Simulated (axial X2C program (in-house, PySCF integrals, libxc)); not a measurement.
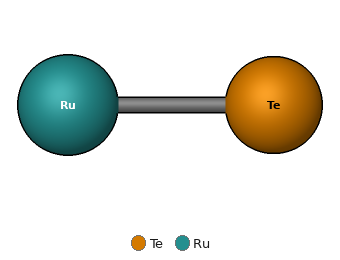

The molecule at the reference distance of 2.421 Å.

# Relativistic diatomic calculation for TeRu

TeRu, single determinant with M_S = 2 and |Λ| = 0 (not the lowest found). Computed at this level: PBE0, spin-free X2C-1e, Te dyall-cv3z, Ru dyall-cv3z (cores contracted) (axial X2C program (in-house, PySCF integrals, libxc)).

### Input file
```
{"zs": [52, 44], "q": 0, "bas": ["dyall-cv3z", "dyall-cv3z"], "levels": ["PBE0", "HF", "r2SCAN0"], "cc": true, "r0": 2.42, "thr": -1.0, "nmax": 90, "npts": 10, "nst": 2, "ntry": 6}
```

The line is the task of a batch: nuclear charges, charge, bases, the levels to run, a first guess of the distance and further settings. This report covers PBE0 without spin-orbit coupling. The log is that of the reference distance 2.421 Å.

Hardware: 1 thread of Arm Neoverse V2, 24 GiB of memory available, shared host.

The run was one of a batch that the task file lists, launched with:
```bash
python <driver script> task.json out
```

### Log
```
spin-free X2C-1e  PBE0
basis functions 274  fitting functions 1301  grid points 5804
iter        total energy     max residual
   1     -11323.588409608     2.76e-01
   2     -11323.592275936     3.23e-04
   3     -11323.592267156     5.83e-04
   4     -11323.592276874     8.17e-05
   5     -11323.592277068     1.34e-05
   6     -11323.592277073     2.53e-06
   7     -11323.592277073     1.57e-06
converged
one-electron -16567.25516509  Coulomb 5055.39372526  exact exchange -76.79570462  xc functional -235.04147652  nuclear repulsion 500.10634390
```

### The points of the curve

```csv
R (Å),E (hartree),"dipole (D; origin at the first atom, positive when the second is positive)",highest filled (eV),lowest empty (eV)
2.276,−11323.586514,3.02,−5.66,−3.26
2.348,−11323.591474,3.20,−5.66,−3.24
2.421,−11323.592277,3.38,−5.67,−3.22
2.506,−11323.589429,3.58,−5.69,−3.22
2.591,−11323.583733,3.77,−5.71,−3.21
```

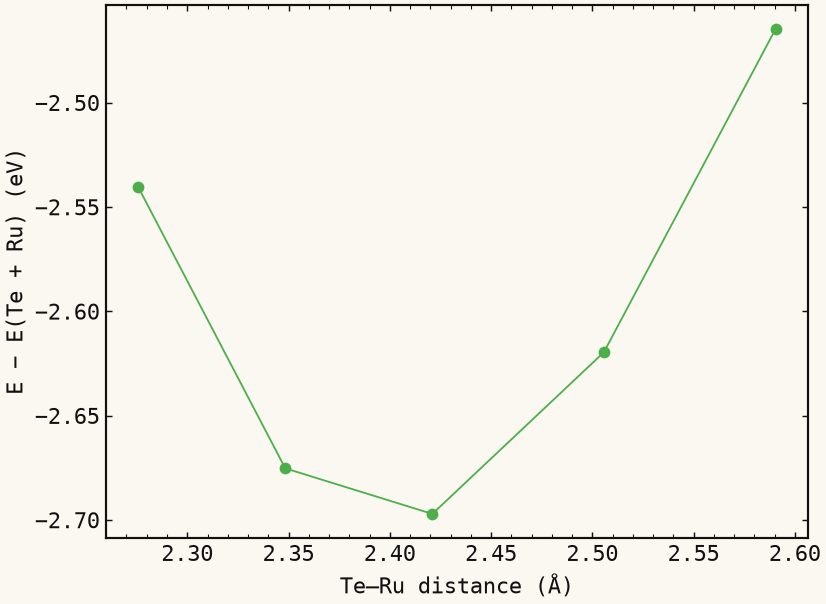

Energy at 5 bond lengths, for one set of occupations held fixed; the line joins the points. A polynomial of degree 3 through 5 points gives rₑ = 2.401 Å, ωₑ = 284.9 cm⁻¹ and Bₑ = 0.05121 cm⁻¹. The minimum lies 2.70 eV below Te + Ru, each computed as one determinant at the same level.

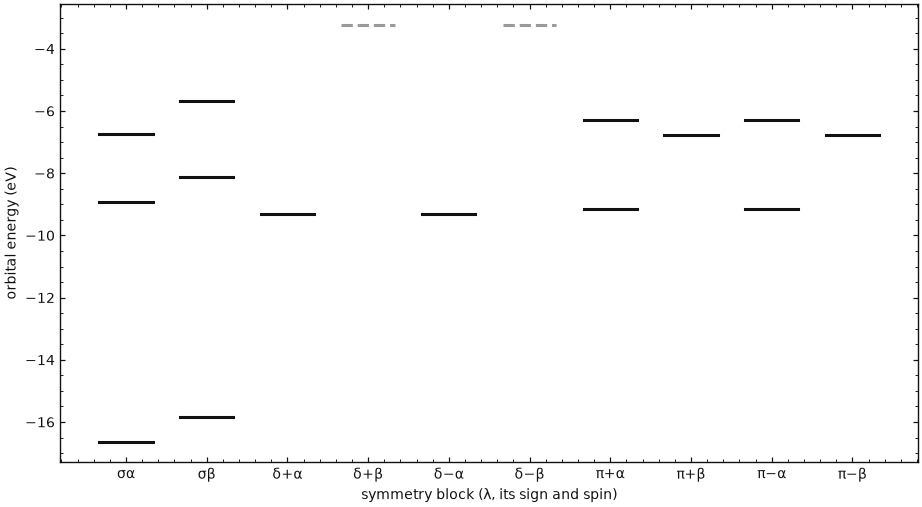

Orbital energies near the frontier at 2.42 Å, filled (solid) and empty (dashed); a label such as π−α means λ = −1 and α spin. The highest filled orbital (σβ; 43 % Ru d, 30 % Ru s) lies at −5.67 eV, the lowest empty one (δ+β; 100 % Ru d) at −3.22 eV.

### Key numbers

| quantity | value |
| --- | --- |
| outcome | converged |
| bond length rₑ | 2.401 Å |
| ωₑ | 284.9 cm⁻¹ |
| energy at the minimum | −11323.59240 hartree |
| depth below the fragments | 2.70 eV |
| largest ⟨S²⟩ along the curve | 6.03 |
| wall time | 5.5 s |

### Remarks

Caveats: 5 of the 10 points asked for were kept.
